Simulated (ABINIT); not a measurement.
Optical-spectrum calculation of Hf$_{2}$N (part 1 of 2)

Hf$_{2}$N (P-6m2, 3 atoms in the cell), computed with Kohn-Sham DFT of a periodic cell, PBEsol, PseudoDojo NC SR PBEsol v0.4.1 standard, no spin polarisation (ABINIT 10.8.3).

The structure was built on a prototype by a generator; it need not be a known phase. The geometry was changed: volume scaled by 0.96.

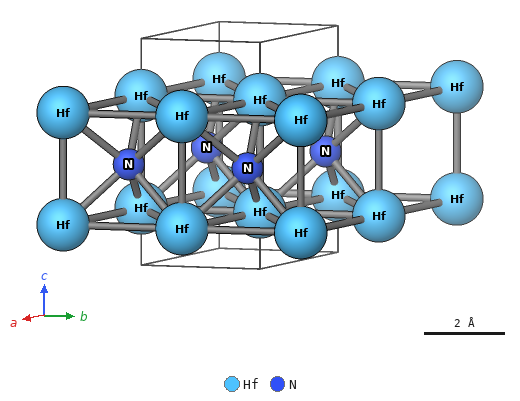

Figure 1. The input geometry (ball-and-stick view of the cell of the calculation, repeated 2 × 2 × 1, seen at an oblique angle). An atom can appear more than once, as a periodic image.

## Input file
```
ndtset 3

pp_dirpath "./"
pseudos "Hf.upf, N.upf"

acell 5.7420102669 5.7419967787 10.9653293782
rprim
     1.0000000000     0.0000000000     0.0000000000
    -0.4999995512     0.8660256629     0.0000000000
     0.0000000000     0.0000000000     1.0000000000
ntypat 2
znucl 72 7
natom 3
typat 1 1 2
chkprim 0
chksymtnons 0
tolsym 1.0e-6
xred
            0.0            0.0   0.7474300000
            0.0            0.0   0.2525700000
   0.6666700000   0.3333300000            1/2

ecut 36.0

ngkpt 12 12 6
nshiftk 1
shiftk 0.0 0.0 0.5
istwfk *1

ixc -116133

occopt 3
tsmear 0.05 eV

nstep 80

iomode 3
prteig 0
prtebands 0

nband1 19
tolvrs1 1.0e-12
prtden1 1
prtwf1 0
kptopt1 1

iscf2 -3
getden2 1
nband2 30
nbdbuf2 4
tolwfr2 1.0e-12
nstep2 120
prtden2 0
kptopt2 1

optdriver3 8
wfk_task3 "wfk_optics_fullbz"
getwfk3 2
nband3 26
kptopt3 1
prtevk3 1
inclvkb3 2
```

## File optic.abi
```
&FILES
 ddkfile_1 = 'runo_DS3_1_EVK.nc',
 ddkfile_2 = 'runo_DS3_2_EVK.nc',
 ddkfile_3 = 'runo_DS3_3_EVK.nc',
 wfkfile = 'runo_DS3_WFK.nc'
/
&PARAMETERS
 broadening = 0.005512,
 domega = 0.002,
 maxomega = 0.8,
 scissor = 0.000000,
 tolerance = 0.002
/
&COMPUTATIONS
 num_lin_comp = 2,
 lin_comp = 11,33,
 num_nonlin_comp = 0
/
```

Machine: 1 thread of AMD EPYC (Zen 3), 192 GiB of memory available, shared host.

Launched with:
```bash
abinit run.abi > log 2>&1
optic optic.abi > optic.log 2>&1
```

## Log
```
.Version 10.8.3 of ABINIT
 DATASET    1 : space group Pm (#  6); Bravais mP (primitive monocl.)
================================================================================
 Values of the parameters that define the memory need for DATASET  1.
     intxc =       0    ionmov =       0      iscf =       7    lmnmax =       8
     lnmax =       8     mgfft =      60  mpssoang =       4    mqgrid =    3001
     natom =       3  nloc_mem =       1    nspden =       1   nspinor =       1
    nsppol =       1      nsym =       2    n1xccc =    2501    ntypat =       2
    occopt =       3   xclevel =       2
       mpw =        3263          nfft =       61440          nkpt =         222
================================================================================
================================================================================

 DATASET    2 : space group Pm (#  6); Bravais mP (primitive monocl.)
================================================================================
 Values of the parameters that define the memory need for DATASET  2.
     intxc =       0    ionmov =       0      iscf =      -3    lmnmax =       8
     lnmax =       8     mgfft =      60  mpssoang =       4    mqgrid =    3001
     natom =       3  nloc_mem =       1    nspden =       1   nspinor =       1
    nsppol =       1      nsym =       2    n1xccc =    2501    ntypat =       2
    occopt =       3   xclevel =       2
       mpw =        3263          nfft =       61440          nkpt =         222
================================================================================
================================================================================

 DATASET    3 : space group Pm (#  6); Bravais mP (primitive monocl.)
================================================================================
 Values of the parameters that define the memory need for DATASET  3.
     intxc =       0    ionmov =       0      iscf =       7    lmnmax =       8
     lnmax =       8     mgfft =      60  mpssoang =       4    mqgrid =    3001
     natom =       3  nloc_mem =       1    nspden =       1   nspinor =       1
    nsppol =       1      nsym =       2    n1xccc =    2501    ntypat =       2
    occopt =       3   xclevel =       2
       mpw =        3263          nfft =       61440          nkpt =         222
================================================================================
================================================================================

--------------------------------------------------------------------------------
------------- Echo of variables that govern the present computation ------------
--------------------------------------------------------------------------------
 -outvars: echo values of preprocessed input variables --------
            acell      5.7420102669E+00  5.7419967787E+00  1.0965329378E+01 Bohr
              amu      1.78490000E+02  1.40067400E+01
          chkprim           0
      chksymtnons           0
             ecut      3.60000000E+01 Hartree
           getden1          0
           getden2          1
           getden3          0
           getwfk1          0
           getwfk2          0
           getwfk3          2
             iscf1          7
             iscf2         -3
             iscf3          7
              ixc     -116133
           jdtset        1    2    3
                       outvar_i_n : Printing only first  50 k-points.
         kptrlatt       12    0    0      0   12    0      0    0    6
          kptrlen      6.57919763E+01
            natom           3
            nband1         19
            nband2         30
            nband3         26
           nbdbuf1          0
           nbdbuf2          4
           nbdbuf3          0
           ndtset           3
            ngfft          32      32      60
             nkpt         222
            nstep1         80
            nstep2        120
            nstep3         80
             nsym           2
           ntypat           2
                       prtocc : prtvol=0, do not print more k-points.
                       prtocc : prtvol=0, do not print more k-points.
                       prtocc : prtvol=0, do not print more k-points.
           occopt           3
        optdriver1          0
        optdriver2          0
        optdriver3          8
           prtden1          1
           prtden2          0
           prtden3          1
        prtebands           0
           prteig           0
           prtevk1          0
           prtevk2          0
           prtevk3          1
            prtwf1          0
            prtwf2          1
            prtwf3          1
            rprim      1.0000000000E+00  0.0000000000E+00  0.0000000000E+00
                      -4.9999955120E-01  8.6602566290E-01  0.0000000000E+00
                       0.0000000000E+00  0.0000000000E+00  1.0000000000E+00
           shiftk      0.00000000E+00  0.00000000E+00  5.00000000E-01
          spgroup           6
           tolsym      1.00000000E-06
           tolvrs1     1.00000000E-12
           tolvrs2     0.00000000E+00
           tolvrs3     0.00000000E+00
           tolwfr1     0.00000000E+00
           tolwfr2     1.00000000E-12
           tolwfr3     0.00000000E+00
           tsmear      1.83746611E-03 Hartree
            typat      1  1  2
         wfk_task1          0
         wfk_task2          0
         wfk_task3          7
                       outvars : Printing only first  50 k-points.
           xangst      0.0000000000E+00  0.0000000000E+00  4.3370391216E+00
                       0.0000000000E+00  0.0000000000E+00  1.4655632915E+00
                       1.5192873248E+00  8.7714065569E-01  2.9013012065E+00
            xcart      0.0000000000E+00  0.0000000000E+00  8.1958161371E+00
                       0.0000000000E+00  0.0000000000E+00  2.7695132411E+00
                       2.8710369505E+00  1.6575556132E+00  5.4826646891E+00
             xred      0.0000000000E+00  0.0000000000E+00  7.4743000000E-01
                       0.0000000000E+00  0.0000000000E+00  2.5257000000E-01
                       6.6667000000E-01  3.3333000000E-01  5.0000000000E-01
            znucl       72.00000    7.00000

================================================================================

 chkinp: Checking input parameters for consistency, jdtset=   1.

 chkinp: Checking input parameters for consistency, jdtset=   2.

 chkinp: Checking input parameters for consistency, jdtset=   3.

================================================================================
== DATASET  1 ==================================================================

--- !DatasetInfo
iteration_state: {dtset: 1, }
dimensions: {natom: 3, nkpt: 222, mband: 19, nsppol: 1, nspinor: 1, nspden: 1, mpw: 3263, }
cutoff_energies: {ecut:  36.0, pawecutdg:  -1.0, }
electrons: {nelect:   2.90000000E+01, charge:   0.00000000E+00, occopt:   3.00000000E+00, tsmear:   1.83746611E-03, }
meta: {optdriver: 0, ionmov: 0, optcell: 0, iscf: 7, paral_kgb: 0, }
...

 Real(R)+Recip(G) space primitive vectors, cartesian coordinates (Bohr,Bohr^-1):
 R(1)=  5.7420103  0.0000000  0.0000000  G(1)=  0.1741550  0.1005483  0.0000000
 R(2)= -2.8709958  4.9727166  0.0000000  G(2)=  0.0000000  0.2010973  0.0000000
 R(3)=  0.0000000  0.0000000 10.9653294  G(3)=  0.0000000  0.0000000  0.0911965
 Unit cell volume ucvol=  3.1309732E+02 bohr^3
 Angles (23,13,12)=  9.00000000E+01  9.00000000E+01  1.19999970E+02 degrees

 getcut: wavevector=  0.0000  0.0000  0.0000  ngfft=  32  32  60
         ecut(hartree)=     36.000   => boxcut(ratio)=   2.02588

--- Pseudopotential description ------------------------------------------------
- pspini: atom type   1  psp file is ./Hf.upf
  72.00000  12.00000  180301                  znucl, zion, pspdat
12 -116133 3 -1 1656                          pspcod,pspxc,lmax,lloc,mmax
     nproj     2     2     2     2

- pspini: atom type   2  psp file is ./N.upf
   7.00000   5.00000  180301                  znucl, zion, pspdat
12 -116133 1 -1 1058                          pspcod,pspxc,lmax,lloc,mmax
     nproj     2     2     0     0

   1.42815430E+03                                ecore*ucvol(ha*bohr**3)
--------------------------------------------------------------------------------

================================================================================

--- !BeginCycle
iteration_state: {dtset: 1, }
solver: {iscf: 7, nstep: 80, nline: 4, wfoptalg: 0, }
tolerances: {tolvrs: 1.00E-12, }
...

     iter   Etot(hartree)      deltaE(h)  residm     vres2
 ETOT  1  -122.93226219210    -1.229E+02 1.396E-01 1.630E+03
 ETOT  2  -122.80046568229     1.318E-01 4.526E-02 2.344E+03
 ETOT  3  -123.17262382339    -3.722E-01 1.030E-02 8.278E+01
 ETOT  4  -123.18194871233    -9.325E-03 1.257E-02 3.514E-01
 ETOT  5  -123.18204661685    -9.790E-05 5.239E-03 9.771E-02
 ETOT  6  -123.18205236773    -5.751E-06 2.339E-03 6.551E-03
 ETOT  7  -123.18205277515    -4.074E-07 1.654E-03 1.152E-04
 ETOT  8  -123.18205280234    -2.719E-08 1.075E-03 5.059E-06
 ETOT  9  -123.18205280401    -1.671E-09 1.182E-03 4.509E-08
 ETOT 10  -123.18205280403    -1.887E-11 6.316E-04 5.872E-09
 ETOT 11  -123.18205280403    -1.137E-13 8.657E-04 5.714E-12
 ETOT 12  -123.18205280403    -6.537E-13 3.892E-04 3.421E-12
 ETOT 13  -123.18205280403     7.958E-13 4.622E-04 1.259E-14

 At SCF step   13       vres2   =  1.26E-14 < tolvrs=  1.00E-12 =>converged.

 Cartesian components of stress tensor (hartree/bohr^3)
  sigma(1 1)= -2.41935955E-05  sigma(3 2)=  0.00000000E+00
  sigma(2 2)= -2.41985809E-05  sigma(3 1)=  0.00000000E+00
  sigma(3 3)= -1.18422612E-05  sigma(2 1)=  2.05477393E-08
```

The ABINIT run behind this (3 atoms in its input) took 18 min (wall time) on one thread of AMD EPYC 7R43 (Zen 3). The machine was shared, so the time is rough.
